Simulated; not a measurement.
## Residual resistivity of an alloy: Re(0001) with 2 layers of random Re-Pd, 2x2

How strongly does chemical disorder scatter in Re(0001) with 2 layers of random Re-Pd, 2x2?

Main program and level: unnamed code; plane-wave DFT, PBE, PAW files; ballistic transport by layer matching (Landauer), zero bias; PAW set soft_1.

## 1. The starting structure

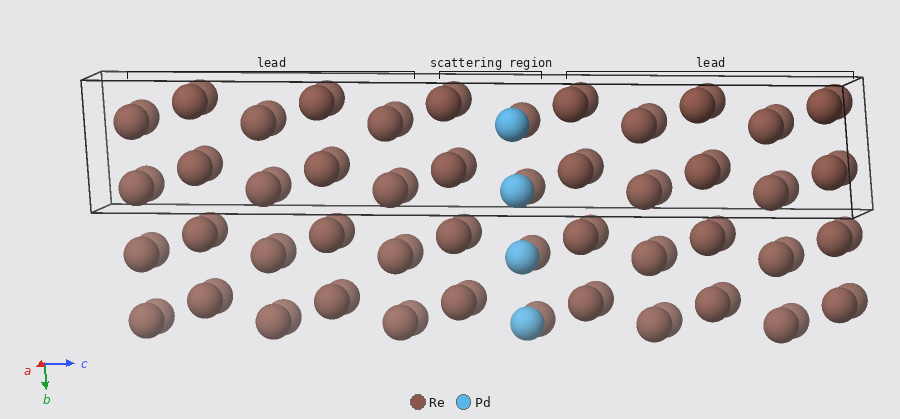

The starting structure, seen from the side, with the c axis across the page (rhenium brown, palladium blue). 1×2×1 cells are drawn.

The cell holds 48 atoms: 46 Re and 2 Pd. Its edges and angles: a = 5.522 Å, b = 5.522 Å, c = 26.749 Å, α = 90.0°, β = 90.0°, γ = 120.0°. It derives from Re. Regions: lead, 40 atoms (40 Re); scattering region, 8 atoms (6 Re and 2 Pd). The structure is stacked along c, and the current runs across the ab planes.

## 2. With 2 alloy layers

In 2 layers a share of 0.25 of the sites is given to Pd at random. The layers about the cell's end stay perfect and serve as the lead. Energies from -0.05 to 0.05 eV in steps of 0.05 eV are too few for the program's thermal sum, so it prints no conductance; for a metal the transmission near the Fermi level serves, at a fraction of the cost.

Input file input.yaml:

```yaml
crystal:
  lattice:
    - [5.5216, 0.0, 0.0]
    - [-2.7608, 4.7818458695, 0.0]
    - [0.0, 0.0, 26.7492]
  atoms:
    - { symbol: Re, position: [0.1666666667, 0.3333333333, 0.0416666667] }
    - { symbol: Re, position: [0.1666666667, 0.8333333333, 0.0416666667] }
    - { symbol: Re, position: [0.6666666667, 0.3333333333, 0.0416666667] }
    - { symbol: Re, position: [0.6666666667, 0.8333333333, 0.0416666667] }
    - { symbol: Re, position: [0.3333333333, 0.1666666667, 0.125] }
    - { symbol: Re, position: [0.3333333333, 0.6666666667, 0.125] }
    - { symbol: Re, position: [0.8333333333, 0.1666666667, 0.125] }
    - { symbol: Re, position: [0.8333333333, 0.6666666667, 0.125] }
    - { symbol: Re, position: [0.1666666667, 0.3333333333, 0.2083333333] }
    - { symbol: Re, position: [0.1666666667, 0.8333333333, 0.2083333333] }
    - { symbol: Re, position: [0.6666666667, 0.3333333333, 0.2083333333] }
    - { symbol: Re, position: [0.6666666667, 0.8333333333, 0.2083333333] }
    - { symbol: Re, position: [0.3333333333, 0.1666666667, 0.2916666667] }
    - { symbol: Re, position: [0.3333333333, 0.6666666667, 0.2916666667] }
    - { symbol: Re, position: [0.8333333333, 0.1666666667, 0.2916666667] }
    - { symbol: Re, position: [0.8333333333, 0.6666666667, 0.2916666667] }
    - { symbol: Re, position: [0.1666666667, 0.3333333333, 0.375] }
    - { symbol: Re, position: [0.1666666667, 0.8333333333, 0.375] }
    - { symbol: Re, position: [0.6666666667, 0.3333333333, 0.375] }
    - { symbol: Re, position: [0.6666666667, 0.8333333333, 0.375] }
    - { symbol: Re, position: [0.3333333333, 0.1666666667, 0.4583333333] }
    - { symbol: Re, position: [0.3333333333, 0.6666666667, 0.4583333333] }
    - { symbol: Re, position: [0.8333333333, 0.1666666667, 0.4583333333] }
    - { symbol: Re, position: [0.8333333333, 0.6666666667, 0.4583333333] }
    - { symbol: Re, position: [0.1666666667, 0.3333333333, 0.5416666667] }
    - { symbol: Re, position: [0.1666666667, 0.8333333333, 0.5416666667] }
    - { symbol: Pd, position: [0.6666666667, 0.3333333333, 0.5416666667] }
    - { symbol: Pd, position: [0.6666666667, 0.8333333333, 0.5416666667] }
    - { symbol: Re, position: [0.3333333333, 0.1666666667, 0.625] }
    - { symbol: Re, position: [0.3333333333, 0.6666666667, 0.625] }
    - { symbol: Re, position: [0.8333333333, 0.1666666667, 0.625] }
    - { symbol: Re, position: [0.8333333333, 0.6666666667, 0.625] }
    - { symbol: Re, position: [0.1666666667, 0.3333333333, 0.7083333333] }
    - { symbol: Re, position: [0.1666666667, 0.8333333333, 0.7083333333] }
    - { symbol: Re, position: [0.6666666667, 0.3333333333, 0.7083333333] }
    - { symbol: Re, position: [0.6666666667, 0.8333333333, 0.7083333333] }
    - { symbol: Re, position: [0.3333333333, 0.1666666667, 0.7916666667] }
    - { symbol: Re, position: [0.3333333333, 0.6666666667, 0.7916666667] }
    - { symbol: Re, position: [0.8333333333, 0.1666666667, 0.7916666667] }
    - { symbol: Re, position: [0.8333333333, 0.6666666667, 0.7916666667] }
    - { symbol: Re, position: [0.1666666667, 0.3333333333, 0.875] }
    - { symbol: Re, position: [0.1666666667, 0.8333333333, 0.875] }
    - { symbol: Re, position: [0.6666666667, 0.3333333333, 0.875] }
    - { symbol: Re, position: [0.6666666667, 0.8333333333, 0.875] }
    - { symbol: Re, position: [0.3333333333, 0.1666666667, 0.9583333333] }
    - { symbol: Re, position: [0.3333333333, 0.6666666667, 0.9583333333] }
    - { symbol: Re, position: [0.8333333333, 0.1666666667, 0.9583333333] }
    - { symbol: Re, position: [0.8333333333, 0.6666666667, 0.9583333333] }
kpoints:
  mp_grid: { grid: [5, 5, 1] }
hamiltonian:
  xc: pbe
  pseudopotentials: { kind: paw, paw: { folder: soft_1 } }
scf:
  occupations: { method: fermi_dirac, width: 0.1 }
output:
  transmission:
    leads: [[0, 8]]
    kmesh: [10, 10]
    e_range: [-0.05, 0.05]
    de: 0.05
  write_potential: true
  write_density: true
  volumetric_format: npy
```

Run with:

```bash
$ dft run input.yaml --threads 4 --pin off --max-ram 15360MiB --backend cpu --events-out ev --progress --plain --runs-dir out
```

Numbers of over 12 decimals in the logs are rounded to 6 here.

Output:

```text
Engine: dft, x86_64-unknown-linux-gnu
Pseudopotentials: kind: paw
Pseudopotential: Re, paw, valence charge 15, recommended cutoff 420 eV (normal), soft_1/Re.paw
Pseudopotential: Pd, paw, valence charge 18, recommended cutoff 420 eV (normal), soft_1/Pd.paw
Functional definition: PBE
  parameter kappa = 0.804
  parameter beta = 0.066725
  exchange = pbe_x(kappa = kappa, mu = beta*pi^2/3)
  correlation = pbe_c(beta = beta)
Crystal: 48 atoms, lattice volume = 706.271 Å³
Basis set: ecut = 420 eV, 13787 PW (Γ)
Bands: 436, of which v1, the nominal top of the filled ones, is band 363 counted from 1 (362 counted from 0)
Symmetry: 8 space group operations
Space group: Pmm2 (ITA 25), of the structure as read, at distance tolerance 8.9e-5 Å
k-points: 9 of 25 (time reversal used)
Non-local potential: Re, projectors of the file, l = 0: 3, l = 1: 2, l = 2: 2, l = 3: 1
Non-local potential: Pd, projectors of the file, l = 0: 2, l = 1: 2, l = 2: 2, l = 3: 1
PAW form: soft (Blöchl's): semilocal exchange-correlation on the pseudo side does not see the compensation charge
PAW one-centre angular grid: Re, 590 points (default); XC on 64 Gauss nodes
PAW one-centre angular grid: Pd, 590 points (default); XC on 64 Gauss nodes
Initial density: superposition of atomic densities (chi_scale 0.1, normalization cell, long waves of neutral atoms (reshape's long-wave potential 3.05 eV rms, cloud 2.90 Å wide))
Initial wavefunctions: pseudopotential atomic-orbital guess
Functional: x = pbe(κ = 0.804, μ = 0.219515), c = pbe(β = 0.066725)
SCF iter   1: F=—  HF=-514011.337333 eV  |F-HF|=—  |Δ(HF+E_count)|=         —  Δρ=2.27e-1  dr2=2.98e3  ethr=3.10e-3  ⟨swp⟩=5.0  Hψ=12144  notcnv=0  defer=1
preconditioner: auto → Kerker (q_TF=auto, 2.741 Å⁻¹)  [metal: Δε(μ)=0.007 eV  Ē_g=5.851 eV  σ=0.100 eV  W_gap=0.02  n_scr=268 (ndim 8)  ℏωp=25.8 eV  f_vac=0.000  D(μ)=35.92/eV (n_scr^D=342)]
SCF iter   2: F=—  HF=-513940.375671 eV  |F-HF|=—  |Δ(HF+E_count)|=    7.10e1  Δρ=6.92e-2  dr2=1.15e2  ethr=3.10e-3  ⟨swp⟩=4.0  Hψ=11053  notcnv=0  defer=194
SCF iter   3: F=—  HF=-513935.223452 eV  |F-HF|=—  |Δ(HF+E_count)|=    5.15e0  Δρ=2.85e-2  dr2=5.27e1  ethr=3.10e-3  ⟨swp⟩=2.6  Hψ=7829  notcnv=0  defer=211
SCF iter   4: F=—  HF=-513933.638695 eV  |F-HF|=—  |Δ(HF+E_count)|=    1.58e0  Δρ=7.48e-3  dr2=5.08e0  ethr=3.10e-3  ⟨swp⟩=2.6  Hψ=7860  notcnv=0  defer=203
SCF iter   5: F=—  HF=-513933.559072 eV  |F-HF|=—  |Δ(HF+E_count)|=   7.96e-2  Δρ=2.27e-3  dr2=2.55e-1  ethr=7.00e-4  ⟨swp⟩=2.2  Hψ=3969  notcnv=0  defer=191
SCF iter   6: F=—  HF=-513933.546914 eV  |F-HF|=—  |Δ(HF+E_count)|=   1.22e-2  Δρ=9.65e-4  dr2=5.63e-2  ethr=3.51e-5  ⟨swp⟩=2.4  Hψ=5237  notcnv=0  defer=171
SCF iter   7: F=—  HF=-513933.545869 eV  |F-HF|=—  |Δ(HF+E_count)|=   1.04e-3  Δρ=2.38e-4  dr2=5.59e-3  ethr=7.76e-6  ⟨swp⟩=1.0  Hψ=3747  notcnv=0  defer=171
SCF iter   8: F=—  HF=-513933.545687 eV  |F-HF|=—  |Δ(HF+E_count)|=   1.82e-4  Δρ=7.39e-5  dr2=3.10e-4  ethr=7.70e-7  ⟨swp⟩=1.8  Hψ=3857  notcnv=0  defer=171
SCF iter   9: F=—  HF=-513933.545654 eV  |F-HF|=—  |Δ(HF+E_count)|=   3.29e-5  Δρ=1.82e-5  dr2=2.35e-5  ethr=4.27e-8  ⟨swp⟩=2.0  Hψ=4579  notcnv=0  defer=171
SCF iter  10: F=—  HF=-513933.547241 eV  |F-HF|=—  |Δ(HF+E_count)|=   1.59e-3  Δρ=2.46e-6  dr2=7.70e-8  ethr=1.38e-11  ⟨swp⟩=9.4  Hψ=16025  notcnv=0
SCF iter  11: F=-513933.547241 eV  HF=-513933.547241 eV  |F-HF|=5.24e-10  |Δ(HF+E_count)|=   6.64e-9  Δρ=4.51e-7  dr2=1.31e-9  ethr=1.06e-11  ⟨swp⟩=1.0  Hψ=9298  notcnv=0
SCF 1 converged in 11 iterations: F = -513933.547241 eV  dr2 = 1.31e-9
  greatest PAW one-centre occupation: 1.000 electrons in one spin orbital (limit 2), on the Re atom at site 37 (counted from 0), in its partial waves of l = 0
transmission: 158 of 1550 steps passed
transmission: 311 of 1550 steps passed
[...]
transmission: 1550 of 1550 steps passed
SCF converged after 11 iterations
Free energy (F): -513933.547241 eV
Harris-Foulkes:  -513933.547241 eV  (|F-HF|=5.24e-10)
Internal energy: -513932.237420 eV  (E = F + TS)
E sigma→0 (E₀):  -513932.892331 eV
Entropy (-TS):   -1.309821 eV (-27.288 meV/atom)
Fermi energy:    23.931892 eV
--- Per-component energies (eV) ---
  E_band       = -3523.009572
  E_kinetic    = 24960.969421
  E_local      = -39757.689924  (includes V_loc(G=0)·N_el)
  E_nonlocal   = 4424.745635
  E_hartree    = 14186.758963
  E_xc         = -16686.223539
  E_vxc        = -13704.996979  (∫ρ·V_xc dr)
  E_paw        = -408030.202230  (= ΣΔE_a)
  E_vpaw       = -7819.559589  (= ΣTr[D̂ρ^β])
  E_aug_tail   = 0.002791  (compensation charges beyond the density's cutoff)
  E_ewald      = -93030.598538
  E_smearing   = -1.309821  (= −TS)
  E_closure    = 0.000000  (closes the sum)
  Σ components = -513933.547241   (vs F -513933.547241, Δ=0.00e0)
--- Band table (eV; the first three rows and the last of 9) ---
  k-point 0: bands = [... 359 lower, 24.3380, 24.4287, 24.4874, 24.5065, 24.5288, 24.7137, 24.7161, 24.7527, ... 69 higher]
  k-point 1: bands = [... 359 lower, 24.0209, 24.0358, 24.0704, 24.1357, 24.1549, 24.1645, 24.2349, 24.2732, ... 69 higher]
  k-point 2: bands = [... 359 lower, 23.6449, 23.6556, 23.6722, 23.7281, 23.7557, 23.7586, 23.8481, 23.8586, ... 69 higher]
  k-point 8: bands = [... 359 lower, 23.7379, 23.7676, 23.7681, 23.8013, 23.8426, 23.8486, 23.9053, 23.9111, ... 69 higher]
--- Transmission ---
  basis      : 235 plane waves across, 50 finite elements along
  points     : 31, standing for a mesh of 10 x 10
  energies   : 3 from -0.050000 to 0.050000 eV about the Fermi level, 0.050000 eV apart; the leads are filled to 0.000000 eV, and channels, transmission and decay are at 0.000000 eV
  crystal 0  : Re8, at the sites [0, 8], period 4.4582 Å, over 24.52 Å; its Hamiltonian steps by up to 5.4 meV
    offset         : up to 0.0000 Å between an atom of the period and one for which it stands
    channels       : 5.380000e0 a spin
    conductance    : none, the energies end too early or step too widely for 300 K: set another output.transmission.e_range or a lower de, or, where they end at an eighth of basis.ecutwfc, a higher one
  junction   : crystal 0 to crystal 0, 1.53 to 23.82 Å
    transmission   : 3.400768e0 a spin
    conductance    : none, the energies end too early or step too widely for 300 K: set another output.transmission.e_range or a lower de, or, where they end at an eighth of basis.ecutwfc, a higher one
```

Run time: 7.2 min. Hardware: 4 threads of Intel Xeon Platinum 8259CL at 2.50GHz (Skylake/Cascade Lake), shared host; peak memory 6.1 GiB.

Reading the cycles: dr2 is the Hartree energy of the density residual (eV), the measure of convergence; HF is the Harris–Foulkes estimate of the energy, which meets the free energy F at convergence.

This step gave:

```
free energy                                    : -513933.5472 eV
energy at zero smearing                        : -513932.8923 eV
Fermi energy                                   : 23.93 eV
cell area                                      : 26.40 Å²
transmission per spin nearest the Fermi level  : 3.401
open channels per spin nearest the Fermi level : 5.38
step of the lead's potential                   : 5.4 meV
```

Per spin. Table of transmission, zone mean by energy, zero at the Fermi level:

```
energy (eV)  transmission, zone mean
    -0.0500                     3.37
     0.0000                     3.40
     0.0500                     3.28
```

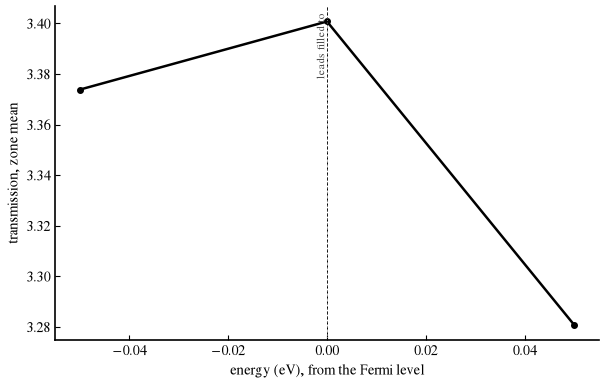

Transmission, zone mean against energy.

Per spin. Table of open channels, zone mean, lead by energy, zero at the Fermi level:

| energy (eV) | open channels, zone mean, lead |
| --- | --- |
| -0.0500 | 5.26 |
| 0.0000 | 5.38 |
| 0.0500 | 5.08 |

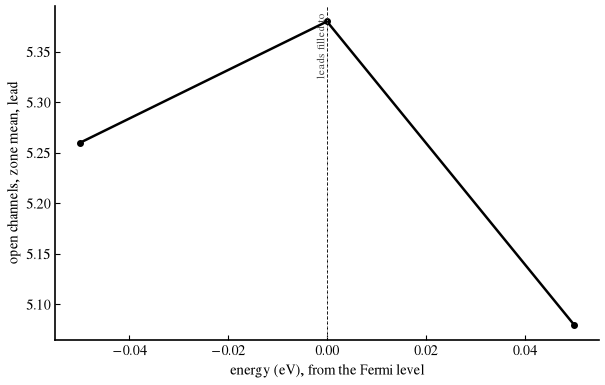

Open channels, zone mean, lead against energy.

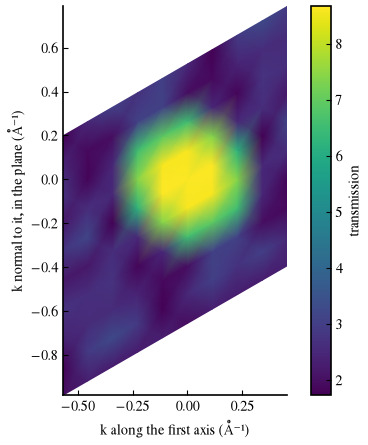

Transmission over k1 and k2. At 0.0000 eV from the Fermi level.

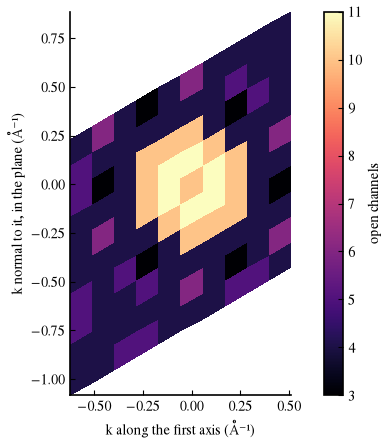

Open channels over k1 and k2. At 0.0000 eV from the Fermi level.

Over the solved energies the transmission per spin lies between 3.28 and 3.40, out of 5.24 channels of the lead on average (up to 5.38).

[end of part 1 of 2]

[Logs are printed without paths, hosts, clocks, repeated set-up lines and the standing remarks that a program may print on its own settings, such as how far it seeks lower states.]

[Hosts, paths, dates, database ids (printed as entryN), source tags and the programs' standing remarks are cut or masked in the printed files.]
